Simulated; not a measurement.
# BiS4: what a guessed cell relaxes into, part 3 of 4

Where does this trial cell of BiS4 go when cell and atoms are let free?

DFT PBE, scalar-relativistic, plane waves, PAW. Earlier steps stand in the parts before.

### 6 Coarse relaxation (after the kick)

Changes to input.yaml since step 5:

```diff
@@ -29 +29,6 @@
   eigenvalues: true
+relax:
+  adjacent_minimum: "off"
+  f_tol: 0.04
+  max_steps: 70
+  cell: { stress_tol: 0.4 }
```

The run is started by

```bash
$ dft run input.yaml --threads 1 --pin off --max-ram 2560MiB --backend cpu --events-out ev --progress --plain --runs-dir out
```

Standard output:

```text
Warning: RAYON_NUM_THREADS=1 ignored (pool sized by the plan → 1); use --threads N
[... 9 set-up lines as earlier in the session ...]
Crystal: 10 atoms, lattice volume = 293.435 Å³
Basis set: ecut = 420 eV, 5717 PW (Γ), exchange–correlation on 72×72×160 points (8 copies of the dense FFT grid, shifted against one another)
Bands: 49, of which v1, the nominal top of the filled ones, is band 39 counted from 1 (38 counted from 0)
Symmetry: 1 space group operations
Space group: P1 (ITA 1), of the structure as read, at distance tolerance 6.6e-5 Å
k-points: 20 of 32 (time reversal used)
[... 8 set-up lines as earlier in the session ...]
SCF iter   1: F=—  HF=-32009.886894 eV  |F-HF|=—  |Δ(HF+E_count)|=         —  Δρ=2.63e-3  dr2=2.40e-2  ethr=1.77e-3  ⟨swp⟩=8.9  Hψ=4417  notcnv=0
preconditioner: auto → Resta (q_TF=auto, 2.188 Å⁻¹)  ε∞=4.5  [insulator: Δε(μ)=1.157 eV  Ē_g=8.852 eV  σ=0.100 eV  W_gap=1.00  n_scr=54 (ndim 8)  ℏωp=16.5 eV  f_vac=0.063  D(μ)=0.00/eV (n_scr^D=0)  ε∞_Penn≈4.5]
SCF iter   2: F=—  HF=-32009.880689 eV  |F-HF|=—  |Δ(HF+E_count)|=   6.20e-3  Δρ=1.28e-3  dr2=4.49e-3  ethr=3.08e-5  ⟨swp⟩=2.7  Hψ=1816  notcnv=0
SCF iter   3: F=—  HF=-32009.881377 eV  |F-HF|=—  |Δ(HF+E_count)|=   6.88e-4  Δρ=3.76e-4  dr2=5.81e-4  ethr=5.75e-6  ⟨swp⟩=3.0  Hψ=1621  notcnv=0
SCF iter   4: F=—  HF=-32009.881579 eV  |F-HF|=—  |Δ(HF+E_count)|=   2.03e-4  Δρ=1.13e-4  dr2=6.24e-5  ethr=7.44e-7  ⟨swp⟩=2.0  Hψ=1274  notcnv=0
SCF iter   5: F=—  HF=-32009.881577 eV  |F-HF|=—  |Δ(HF+E_count)|=   2.25e-6  Δρ=4.66e-5  dr2=1.90e-5  ethr=8.00e-8  ⟨swp⟩=2.0  Hψ=1301  notcnv=0
SCF iter   6: F=—  HF=-32009.881581 eV  |F-HF|=—  |Δ(HF+E_count)|=   4.06e-6  Δρ=1.82e-5  dr2=2.45e-6  ethr=2.44e-8  ⟨swp⟩=2.0  Hψ=1247  notcnv=0
SCF iter   7: F=—  HF=-32009.881583 eV  |F-HF|=—  |Δ(HF+E_count)|=   1.31e-6  Δρ=5.78e-6  dr2=1.64e-7  ethr=3.15e-9  ⟨swp⟩=2.0  Hψ=1276  notcnv=0
SCF iter   8: F=-32009.881583 eV  HF=-32009.881583 eV  |F-HF|=1.27e-8  |Δ(HF+E_count)|=   2.18e-7  Δρ=1.86e-6  dr2=2.07e-8  ethr=1.28e-10  ⟨swp⟩=10.1  Hψ=4031  notcnv=0
SCF 1 converged in 8 iterations: F = -32009.881583 eV  dr2 = 2.07e-8
relax step   1: F+E_penalty+E_count = -32009.88158279 eV  Δ(F+E_penalty+E_count) = +0.000e0 eV  max|allowed force component| = 2.812e-2 eV/Å  Δτ_max = 0.0000 Å  P = +0.260 GPa  Ω = 293.435 Å³  (8 SCF iters, dr2 threshold 1.00e-7 eV, accepted)
Crystal: 10 atoms, lattice volume = 302.403 Å³
Basis set: ecut = 420 eV, 5903 PW (Γ), exchange–correlation on 72×72×160 points (8 copies of the dense FFT grid, shifted against one another)
[... 2 set-up lines as earlier in the session ...]
iter 1 solved again at ethr=1.93e-5 eV; its pass at ethr=3.10e-3 eV (dr2=1.51e-2 eV) is discarded
SCF iter   1: F=—  HF=-32009.894289 eV  |F-HF|=—  |Δ(HF+E_count)|=         —  Δρ=2.91e-3  dr2=1.54e-2  ethr=1.93e-5  ⟨swp⟩=3.0  Hψ=5672  notcnv=0
preconditioner: auto → Resta (q_TF=auto, 2.177 Å⁻¹)  ε∞=4.4  [insulator: Δε(μ)=1.233 eV  Ē_g=8.828 eV  σ=0.100 eV  W_gap=1.00  n_scr=54 (ndim 8)  ℏωp=16.3 eV  f_vac=0.080  D(μ)=0.00/eV (n_scr^D=0)  ε∞_Penn≈4.4]
SCF iter   2: F=—  HF=-32009.892739 eV  |F-HF|=—  |Δ(HF+E_count)|=   1.55e-3  Δρ=1.52e-3  dr2=3.48e-3  ethr=1.93e-5  ⟨swp⟩=2.4  Hψ=1666  notcnv=0
SCF iter   3: F=—  HF=-32009.892958 eV  |F-HF|=—  |Δ(HF+E_count)|=   2.20e-4  Δρ=3.53e-4  dr2=5.37e-4  ethr=4.46e-6  ⟨swp⟩=2.0  Hψ=1561  notcnv=0
SCF iter   4: F=—  HF=-32009.892855 eV  |F-HF|=—  |Δ(HF+E_count)|=   1.04e-4  Δρ=8.32e-5  dr2=4.32e-5  ethr=6.89e-7  ⟨swp⟩=2.4  Hψ=1345  notcnv=0
SCF iter   5: F=—  HF=-32009.892875 eV  |F-HF|=—  |Δ(HF+E_count)|=   2.09e-5  Δρ=3.35e-5  dr2=6.62e-6  ethr=5.54e-8  ⟨swp⟩=2.0  Hψ=1287  notcnv=0
SCF iter   6: F=—  HF=-32009.892880 eV  |F-HF|=—  |Δ(HF+E_count)|=   5.00e-6  Δρ=1.24e-5  dr2=9.63e-7  ethr=8.49e-9  ⟨swp⟩=2.0  Hψ=1358  notcnv=0
SCF iter   7: F=-32009.892882 eV  HF=-32009.892881 eV  |F-HF|=8.01e-8  |Δ(HF+E_count)|=   9.43e-7  Δρ=3.55e-6  dr2=8.08e-8  ethr=8.33e-10  ⟨swp⟩=6.2  Hψ=3980  notcnv=0
SCF 2 converged in 7 iterations: F = -32009.892882 eV  dr2 = 8.08e-8
relax step   2: F+E_penalty+E_count = -32009.89288152 eV  Δ(F+E_penalty+E_count) = -1.130e-2 eV  max|allowed force component| = 8.083e-2 eV/Å  Δτ_max = 0.0556 Å  P = +0.014 GPa  Ω = 302.403 Å³  energy of the carried Pulay correction = -6.620e-4 eV  (7 SCF iters, dr2 threshold 6.50e-7 eV, accepted)
Crystal: 10 atoms, lattice volume = 307.944 Å³
Basis set: ecut = 420 eV, 6017 PW (Γ), exchange–correlation on 72×72×160 points (8 copies of the dense FFT grid, shifted against one another)
iter 1 solved again at ethr=2.01e-5 eV; its pass at ethr=3.10e-3 eV (dr2=1.57e-2 eV) is discarded
SCF iter   1: F=—  HF=-32009.900224 eV  |F-HF|=—  |Δ(HF+E_count)|=         —  Δρ=3.26e-3  dr2=1.59e-2  ethr=2.01e-5  ⟨swp⟩=3.0  Hψ=5695  notcnv=0
preconditioner: auto → Resta (q_TF=auto, 2.170 Å⁻¹)  ε∞=4.3  [insulator: Δε(μ)=1.244 eV  Ē_g=8.822 eV  σ=0.100 eV  W_gap=1.00  n_scr=56 (ndim 8)  ℏωp=16.1 eV  f_vac=0.088  D(μ)=0.00/eV (n_scr^D=0)  ε∞_Penn≈4.3]
SCF iter   2: F=—  HF=-32009.898602 eV  |F-HF|=—  |Δ(HF+E_count)|=   1.62e-3  Δρ=1.74e-3  dr2=4.31e-3  ethr=2.01e-5  ⟨swp⟩=1.0  Hψ=980  notcnv=0
SCF iter   3: F=—  HF=-32009.898576 eV  |F-HF|=—  |Δ(HF+E_count)|=   2.53e-5  Δρ=2.50e-4  dr2=2.87e-4  ethr=5.52e-6  ⟨swp⟩=2.0  Hψ=1530  notcnv=0
SCF iter   4: F=—  HF=-32009.898414 eV  |F-HF|=—  |Δ(HF+E_count)|=   1.63e-4  Δρ=7.63e-5  dr2=3.28e-5  ethr=3.68e-7  ⟨swp⟩=2.0  Hψ=1351  notcnv=0
SCF iter   5: F=—  HF=-32009.898428 eV  |F-HF|=—  |Δ(HF+E_count)|=   1.39e-5  Δρ=3.18e-5  dr2=7.01e-6  ethr=4.20e-8  ⟨swp⟩=2.8  Hψ=1551  notcnv=0
SCF iter   6: F=—  HF=-32009.898432 eV  |F-HF|=—  |Δ(HF+E_count)|=   4.03e-6  Δρ=1.22e-5  dr2=1.26e-6  ethr=8.99e-9  ⟨swp⟩=2.0  Hψ=1320  notcnv=0
SCF iter   7: F=-32009.898432 eV  HF=-32009.898432 eV  |F-HF|=9.99e-8  |Δ(HF+E_count)|=   5.94e-7  Δρ=3.64e-6  dr2=7.41e-8  ethr=5.23e-10  ⟨swp⟩=6.5  Hψ=3889  notcnv=0
SCF 3 converged in 7 iterations: F = -32009.898432 eV  dr2 = 7.41e-8
relax step   3: F+E_penalty+E_count = -32009.89843231 eV  Δ(F+E_penalty+E_count) = -5.551e-3 eV  max|allowed force component| = 7.496e-2 eV/Å  Δτ_max = 0.0717 Å  P = -0.048 GPa  Ω = 307.944 Å³  energy of the carried Pulay correction = -1.061e-3 eV  (7 SCF iters, dr2 threshold 4.08e-7 eV, accepted)
[... from here on, the SCF cycles and remarks between the steps are left out ...]
relax step   4: F+E_penalty+E_count = -32009.90261755 eV  Δ(F+E_penalty+E_count) = -4.185e-3 eV  max|allowed force component| = 3.775e-2 eV/Å  Δτ_max = 0.0398 Å  P = -0.026 GPa  Ω = 309.846 Å³  energy of the carried Pulay correction = -1.197e-3 eV  (7 SCF iters, dr2 threshold 3.51e-7 eV, accepted)
relax step   5: F+E_penalty+E_count = -32009.90576877 eV  Δ(F+E_penalty+E_count) = -3.151e-3 eV  max|allowed force component| = 3.253e-2 eV/Å  Δτ_max = 0.0500 Å  P = +0.010 GPa  Ω = 311.152 Å³  energy of the carried Pulay correction = -1.290e-3 eV  (9 SCF iters, accepted)
relax step   6: F+E_penalty+E_count = -32009.90974998 eV  Δ(F+E_penalty+E_count) = -3.981e-3 eV  max|allowed force component| = 4.046e-2 eV/Å  Δτ_max = 0.0851 Å  P = -0.011 GPa  Ω = 312.322 Å³  energy of the carried Pulay correction = -1.374e-3 eV  (10 SCF iters, accepted)
relax step   7: F+E_penalty+E_count = -32009.91003962 eV  Δ(F+E_penalty+E_count) = -2.896e-4 eV  max|allowed force component| = 1.613e-1 eV/Å  Δτ_max = 0.1824 Å  P = -0.080 GPa  Ω = 313.844 Å³  energy of the carried Pulay correction = -1.486e-3 eV  (9 SCF iters, dr2 threshold 1.02e-7 eV, accepted)
relax step   8: F+E_penalty+E_count = -32009.91689325 eV  Δ(F+E_penalty+E_count) = -6.854e-3 eV  max|allowed force component| = 7.907e-2 eV/Å  Δτ_max = 0.1043 Å  P = +0.044 GPa  Ω = 312.010 Å³  energy of the carried Pulay correction = -1.362e-3 eV  (7 SCF iters, dr2 threshold 1.00e-6 eV, accepted)
relax step   9: F+E_penalty+E_count = -32009.90524136 eV  Δ(F+E_penalty+E_count) = +1.165e-2 eV  max|allowed force component| = 1.930e-1 eV/Å  Δτ_max = 0.0926 Å  P = -0.176 GPa  Ω = 309.730 Å³  energy of the carried Pulay correction = -1.203e-3 eV  (7 SCF iters, dr2 threshold 3.91e-7 eV, rejected (line search))
relax step  10: F+E_penalty+E_count = -32009.92333861 eV  Δ(F+E_penalty+E_count) = -6.445e-3 eV  max|allowed force component| = 3.868e-2 eV/Å  Δτ_max = 0.0463 Å  P = +0.047 GPa  Ω = 310.899 Å³  energy of the carried Pulay correction = -1.287e-3 eV  (9 SCF iters, accepted)
relax step  11: F+E_penalty+E_count = -32009.92558084 eV  Δ(F+E_penalty+E_count) = -2.242e-3 eV  max|allowed force component| = 6.064e-2 eV/Å  Δτ_max = 0.0650 Å  P = -0.081 GPa  Ω = 310.701 Å³  energy of the carried Pulay correction = -1.278e-3 eV  (9 SCF iters, accepted)
relax step  12: F+E_penalty+E_count = -32009.92810094 eV  Δ(F+E_penalty+E_count) = -2.520e-3 eV  max|allowed force component| = 5.584e-2 eV/Å  Δτ_max = 0.0365 Å  P = -0.040 GPa  Ω = 310.318 Å³  energy of the carried Pulay correction = -1.253e-3 eV  (7 SCF iters, dr2 threshold 2.30e-7 eV, accepted)
relax step  13: F+E_penalty+E_count = -32009.93194865 eV  Δ(F+E_penalty+E_count) = -3.848e-3 eV  max|allowed force component| = 4.690e-2 eV/Å  Δτ_max = 0.0566 Å  P = -0.010 GPa  Ω = 309.118 Å³  energy of the carried Pulay correction = -1.174e-3 eV  (7 SCF iters, dr2 threshold 1.95e-7 eV, accepted)
relax step  14: F+E_penalty+E_count = -32009.93545553 eV  Δ(F+E_penalty+E_count) = -3.507e-3 eV  max|allowed force component| = 6.535e-2 eV/Å  Δτ_max = 0.0820 Å  P = +0.019 GPa  Ω = 307.503 Å³  energy of the carried Pulay correction = -1.067e-3 eV  (7 SCF iters, dr2 threshold 1.37e-7 eV, accepted)
relax step  15: F+E_penalty+E_count = -32009.93216926 eV  Δ(F+E_penalty+E_count) = +3.286e-3 eV  max|allowed force component| = 1.454e-1 eV/Å  Δτ_max = 0.1397 Å  P = +0.060 GPa  Ω = 304.357 Å³  energy of the carried Pulay correction = -8.519e-4 eV  (7 SCF iters, dr2 threshold 2.67e-7 eV, rejected (line search))
relax step  16: F+E_penalty+E_count = -32009.93758989 eV  Δ(F+E_penalty+E_count) = -2.134e-3 eV  max|allowed force component| = 9.518e-2 eV/Å  Δτ_max = 0.0679 Å  P = +0.018 GPa  Ω = 305.636 Å³  energy of the carried Pulay correction = -9.390e-4 eV  (9 SCF iters, accepted)
relax step  17: F+E_penalty+E_count = -32009.93509712 eV  Δ(F+E_penalty+E_count) = +2.493e-3 eV  max|allowed force component| = 2.109e-1 eV/Å  Δτ_max = 0.0966 Å  P = +0.071 GPa  Ω = 303.470 Å³  energy of the carried Pulay correction = -7.892e-4 eV  (7 SCF iters, dr2 threshold 5.66e-7 eV, rejected (line search))
relax step  18: F+E_penalty+E_count = -32009.94258640 eV  Δ(F+E_penalty+E_count) = -4.997e-3 eV  max|allowed force component| = 6.373e-2 eV/Å  Δτ_max = 0.0402 Å  P = -0.075 GPa  Ω = 303.809 Å³  energy of the carried Pulay correction = -8.110e-4 eV  (9 SCF iters, accepted)
relax step  19: F+E_penalty+E_count = -32009.94383798 eV  Δ(F+E_penalty+E_count) = -1.252e-3 eV  max|allowed force component| = 3.166e-2 eV/Å  Δτ_max = 0.0316 Å  P = +0.030 GPa  Ω = 302.436 Å³  energy of the carried Pulay correction = -7.148e-4 eV  (7 SCF iters, dr2 threshold 2.54e-7 eV, accepted)
Basis set: ecut = 420 eV, 5915 PW (Γ), exchange–correlation on 60×80×162 points (8 copies of the dense FFT grid, shifted against one another)
[... 1 set-up line as earlier in the session ...]
iter 1 solved again at ethr=2.36e-7 eV; its pass at ethr=3.10e-3 eV (dr2=1.84e-4 eV) is discarded
SCF iter   1: F=—  HF=-32009.933202 eV  |F-HF|=—  |Δ(HF+E_count)|=         —  Δρ=5.29e-4  dr2=2.40e-5  ethr=2.36e-7  ⟨swp⟩=3.4  Hψ=7276  notcnv=0
preconditioner: auto → Resta (q_TF=auto, 2.177 Å⁻¹)  ε∞=4.4  [insulator: Δε(μ)=1.227 eV  Ē_g=8.839 eV  σ=0.100 eV  W_gap=1.00  n_scr=52 (ndim 8)  ℏωp=16.3 eV  f_vac=0.102  D(μ)=0.00/eV (n_scr^D=0)  ε∞_Penn≈4.4]
SCF iter   2: F=—  HF=-32009.944404 eV  |F-HF|=—  |Δ(HF+E_count)|=   1.12e-2  Δρ=2.67e-4  dr2=5.93e-6  ethr=3.08e-8  ⟨swp⟩=2.0  Hψ=1535  notcnv=0
SCF iter   3: F=—  HF=-32009.948928 eV  |F-HF|=—  |Δ(HF+E_count)|=   4.52e-3  Δρ=1.59e-5  dr2=2.06e-7  ethr=7.61e-9  ⟨swp⟩=2.0  Hψ=1700  notcnv=0
SCF iter   4: F=—  HF=-32009.948942 eV  |F-HF|=—  |Δ(HF+E_count)|=   1.35e-5  Δρ=2.20e-6  dr2=1.28e-8  ethr=2.64e-10  ⟨swp⟩=2.0  Hψ=1415  notcnv=0
SCF iter   5: F=-32009.948942 eV  HF=-32009.948942 eV  |F-HF|=6.40e-9  |Δ(HF+E_count)|=   1.03e-7  Δρ=7.36e-7  dr2=2.82e-9  ethr=8.21e-12  ⟨swp⟩=7.0  Hψ=4093  notcnv=0
SCF 20 converged in 5 iterations: F = -32009.948942 eV  dr2 = 2.82e-9
relax step  20: F+E_penalty+E_count = -32009.94894170 eV  Δ(F+E_penalty+E_count) = -5.104e-3 eV  max|allowed force component| = 3.151e-2 eV/Å  Δτ_max = 0.0000 Å  P = +0.059 GPa  Ω = 302.436 Å³  stress off target by 1.04e-1 GPa  SCF on the basis re-selected at this cell (its energy is not comparable with the rows above)  (5 SCF iters)
basis re-selected at this cell: Δ(F+E_penalty+E_count) = -5.104e-3 eV, ΔP = +0.029 GPa vs the last step (what re-selecting the basis moved, of the pressure what is left beyond the Pulay correction that the steps carried, after the strain that the cell walked since its last selection, with what the two solves' SCF thresholds leave and, on support functions, any second-order correction that the steps lacked; it is no measure of the basis error at this ecutwfc). The dense FFT grid was sized anew with the basis: this SCF ran on 30×40×81 points, the steps before it on 36×36×80, so part of this shift can come from that change (see relax.cell in the input reference). This SCF's stress stands 1.04e-1 GPa from its target on what of the cell is left free (relax.cell.stress_tol is 4.00e-1 GPa) and its largest allowed force component is 3.15e-2 eV/Å (relax.f_tol is 4.00e-2 eV/Å): within both
SCF converged after 5 iterations
Free energy (F): -32009.948942 eV
Harris-Foulkes:  -32009.948942 eV  (|F-HF|=6.40e-9)
Internal energy: -32009.948942 eV  (E = F + TS)
E sigma→0 (E₀):  -32009.948942 eV
Fermi energy:    4.632913 eV
--- Per-component energies (eV) ---
  E_band       = -501.457325
  E_kinetic    = 1446.976270
  E_local      = -5583.577790  (includes V_loc(G=0)·N_el)
  E_nonlocal   = 1354.042252
  E_hartree    = 1936.405017
  E_xc         = -1073.590574
  E_vxc        = -979.389615  (∫ρ·V_xc dr)
  E_paw        = -26128.340240  (= ΣΔE_a)
  E_vpaw       = -612.318433  (= ΣTr[D̂ρ^β])
  E_aug_tail   = -0.000861  (compensation charges beyond the density's cutoff)
  E_ewald      = -3961.863015
  E_smearing   = -0.000000  (= −TS)
  E_closure    = -0.000000  (closes the sum)
  Σ components = -32009.948942   (vs F -32009.948942, Δ=0.00e0)
--- Forces (eV/Å), atoms counted from 1 ---
  atom   1  Bi     0.00196884    -0.00216707    -0.01025127
  atom   2  Bi     0.03150618    -0.02846274    -0.01473151
  atom   3  S      0.00330291     0.03033320    -0.00882955
  atom   4  S     -0.00740402     0.00609638     0.01846478
  atom   5  S     -0.01358905     0.00651061     0.00347699
  atom   6  S     -0.00232970     0.00814161     0.02119145
  atom   7  S      0.00452761    -0.02612787    -0.01125184
  atom   8  S     -0.00714948     0.00277074    -0.00467860
  atom   9  S     -0.01576609     0.00082545    -0.00621937
  atom  10  S      0.00492946     0.00207494     0.01283147
  max |Σ_I F_I| component: 4.76e-6 eV/Å
--- Stress (GPa, compression-positive) ---
        0.052456       0.013195       0.005497
        0.013195       0.020811      -0.003427
        0.005497      -0.003427       0.103420
  P = ⅓ Tr σ = 0.0589 GPa (0.589 kbar)
--- Band table (eV; the first three rows and the last of 20) ---
  k-point 0: bands = ["-19.1204", "-19.0937", "-19.0602", "-19.0356", "-19.0131", "-18.9545", "-18.9331", "-18.9048", "-18.8987", "-18.8814", "-11.8339", "-11.4937", "-10.8037", "-9.1179", "-8.7107", "-7.6334", "-6.4144", "-6.3224", "-5.3915", "-4.5754", "-1.6289", "-1.2366", "-0.7780", "-0.5827", "-0.0561", "0.0708", "0.4305", "0.6744", "0.8000", "1.0973", "1.4303", "1.8403", "2.1552", "2.2981", "2.5302", "2.6395", "3.1866", "3.4373", "3.6348", "5.2465", "5.9264", "5.9902", "6.4294", "6.6436", "6.7712", "7.0457", "7.3184", "7.6404", "7.9618"]
  k-point 1: bands = ["-19.1204", "-19.0937", "-19.0602", "-19.0356", "-19.0131", "-18.9545", "-18.9331", "-18.9048", "-18.8987", "-18.8814", "-11.8274", "-11.5083", "-10.7904", "-9.1296", "-8.7109", "-7.6212", "-6.4166", "-6.3313", "-5.3750", "-4.5889", "-1.6360", "-1.2259", "-0.8024", "-0.5539", "-0.0502", "0.0973", "0.4130", "0.6655", "0.8343", "1.0505", "1.4065", "1.9118", "2.0786", "2.2675", "2.5070", "2.6947", "3.2008", "3.4256", "3.6582", "5.5064", "5.6499", "5.9876", "6.4991", "6.6409", "6.7244", "7.0070", "7.2098", "7.8181", "7.8700"]
  k-point 2: bands = ["-19.1201", "-19.0938", "-19.0599", "-19.0356", "-19.0131", "-18.9543", "-18.9331", "-18.9045", "-18.8987", "-18.8814", "-11.7977", "-11.4651", "-10.7964", "-9.1311", "-8.8182", "-7.6048", "-6.4900", "-6.3768", "-5.3676", "-4.7046", "-1.6631", "-1.1433", "-0.7161", "-0.5587", "-0.0510", "0.1417", "0.3819", "0.7358", "1.0506", "1.3027", "1.4952", "1.9590", "2.1131", "2.3397", "2.6150", "2.6919", "3.1771", "3.3377", "3.6764", "5.3123", "5.6629", "5.9054", "6.2690", "6.4979", "6.7587", "7.0709", "7.1873", "7.5813", "7.8202"]
  k-point 19: bands = ["-19.1211", "-19.0990", "-19.0500", "-19.0359", "-19.0143", "-18.9603", "-18.9368", "-18.9018", "-18.8908", "-18.8819", "-11.5351", "-11.3667", "-10.3615", "-9.3021", "-8.8642", "-7.6064", "-6.6863", "-6.2744", "-5.8693", "-5.3865", "-1.5752", "-1.1981", "-1.0200", "-0.8021", "-0.4138", "-0.3499", "-0.2691", "0.4063", "0.7022", "0.9432", "1.6005", "2.2559", "2.4208", "2.5191", "2.5975", "3.1686", "3.6328", "3.7622", "3.9412", "5.7663", "6.0884", "6.1561", "6.2306", "6.5378", "6.7283", "7.2078", "7.4087", "7.7284", "7.8535"]
--- Relaxed structure (19 steps of the walk, 16 accepted, 1 SCFs on fresh bases) ---
  F+E_penalty+E_count = -32009.94894170 eV   max|allowed force component| = 3.151e-2 eV/Å   (the final SCF, on the basis selected at the relaxed cell)
  cell:  # Å, volume = 302.4363 Å³
    - [4.467238939829142, 0.35899890061437895, -0.09366564741446745]
    - [0.5507849521462564, 5.655902318713438, -0.16100830969696941]
    - [0.33236496702623664, -0.2974173211024719, 12.066040608409336]
  atoms:
    - { symbol: Bi, position: [0.7409881288987968, 0.8904238659087038, 0.037629281066813736] }
    - { symbol: Bi, position: [0.16959409076369023, 0.03393250565459935, 0.5456490169243486] }
    - { symbol: S, position: [0.9112026991497508, 0.6592419294897518, 0.7580522597128043] }
    - { symbol: S, position: [0.6921764993457556, 0.2358703557172767, 0.43043902766446585] }
    - { symbol: S, position: [0.41172214690456965, 0.4198814375633598, 0.5572509268654597] }
    - { symbol: S, position: [0.1388800588932438, -0.0354000543797235, 0.19582044239450846] }
    - { symbol: S, position: [0.16409765199618553, 0.6548254427650118, 0.9023393114605899] }
    - { symbol: S, position: [0.3448238167537631, 0.6380312939578706, 0.24616073985785988] }
    - { symbol: S, position: [0.7796364630399145, 1.0087422283109768, 0.710966187210058] }
    - { symbol: S, position: [0.6468784444543293, 0.4944509949121729, 0.11569280704309207] }
```

Run time: 9.2 min. Hardware: 1 thread of Arm Neoverse V1, shared host; peak memory 0.54 GiB.

Step by step:

```csv
step,E - E(step 1) (eV/cell),largest force component (eV/Å),pressure (GPa),volume (Å³)
1,0.0000,0.0281,0.26,293.43
2,-0.0113,0.0808,0.01,302.40
3,-0.0168,0.0750,-0.05,307.94
4,-0.0210,0.0378,-0.03,309.85
5,-0.0242,0.0325,0.01,311.15
6,-0.0282,0.0405,-0.01,312.32
7,-0.0285,0.1613,-0.08,313.84
8,-0.0353,0.0791,0.04,312.01
9,-0.0237,0.1930,-0.18,309.73
10,-0.0418,0.0387,0.05,310.90
11,-0.0440,0.0606,-0.08,310.70
12,-0.0465,0.0558,-0.04,310.32
13,-0.0504,0.0469,-0.01,309.12
14,-0.0539,0.0653,0.02,307.50
15,-0.0506,0.1454,0.06,304.36
16,-0.0560,0.0952,0.02,305.64
17,-0.0535,0.2109,0.07,303.47
18,-0.0610,0.0637,-0.08,303.81
19,-0.0623,0.0317,0.03,302.44
20,-0.0674,0.0315,0.06,302.44
```

Step 1 is the start. Step 20 repeats the geometry before it on a plane-wave basis chosen anew for that cell, so its energy need not be comparable with the rows above. Steps 9, 15, 17 were tried and not accepted.

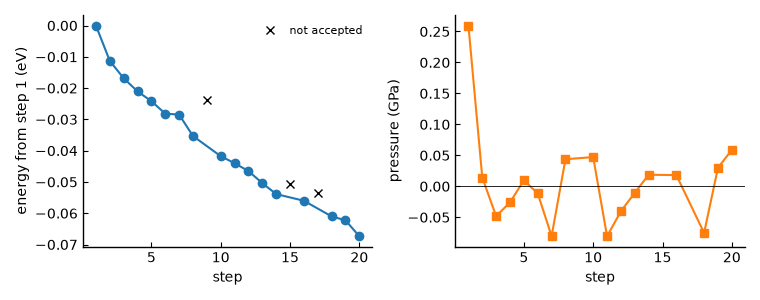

Energy and pressure along the relaxation.

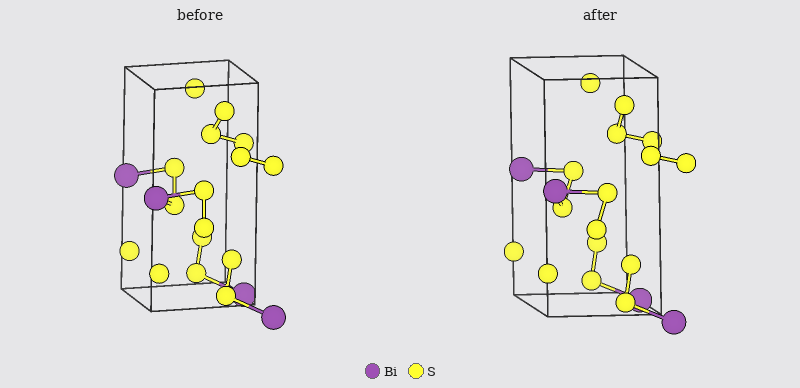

Before and after, at one scale.

|  | before | after | change |
| --- | --- | --- | --- |
| a (Å) | 4.900 | 4.483 | -8.5 % |
| b (Å) | 5.281 | 5.685 | +7.6 % |
| c (Å) | 11.361 | 12.074 | +6.3 % |
| α (°) | 89.91 | 92.87 | +3.3 % |
| β (°) | 86.96 | 89.74 | +3.2 % |
| γ (°) | 88.05 | 79.82 | -9.3 % |
| volume (Å³/atom) | 29.34 | 30.24 | +3.1 % |
| shortest distance (Å) | 2.043 | 2.045 | +0.1 % |
| space group (0.01 Å) | P1 | P1 | same |

(Continued in part 4 of 4.)
